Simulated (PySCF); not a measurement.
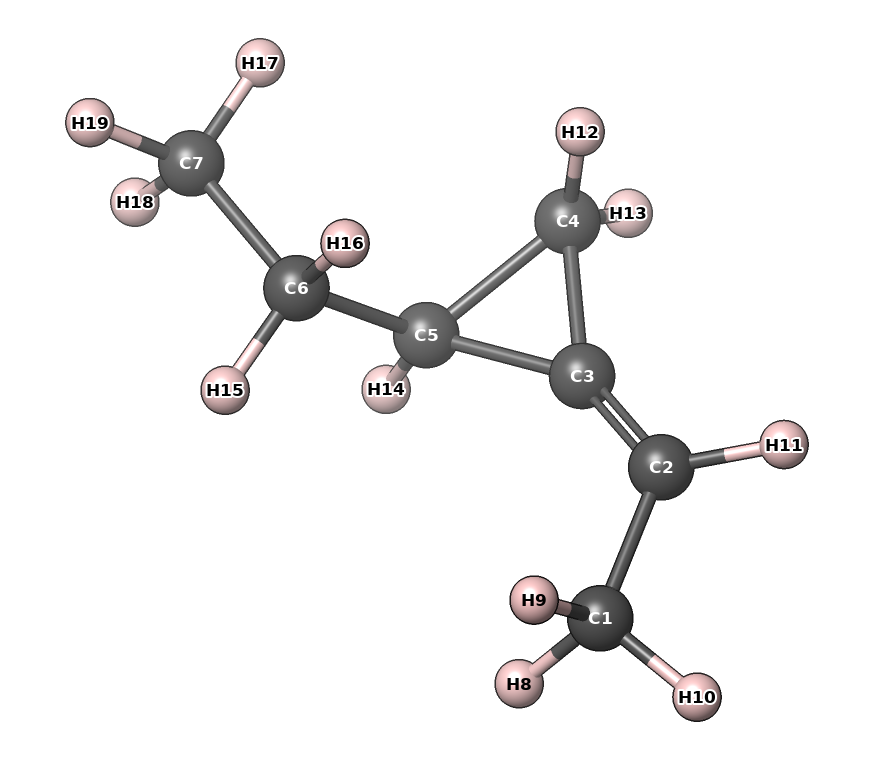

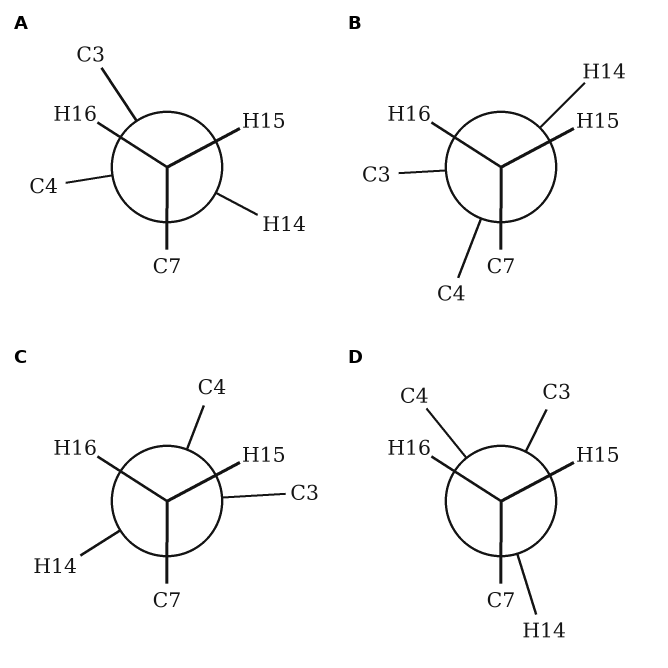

Distant atoms are faded towards the background colour. Bonds that would overlap in a projection are set slightly apart. Geometry: a frame of a GFN2-xTB molecular-dynamics simulation, not a minimum.

> Which Newman projection shows the view along C6–C5, with C6 in front?

A. The torsion angle C7–C6–C5–C4 is 81°, about perpendicular.

The PBE0/pcSseg-1 NMR shielding run behind this (19 atoms in its input) needed 23 s on one thread of Arm Neoverse V1, with a peak memory of 0.82 GiB. The host was shared with other jobs, which can slow a run.
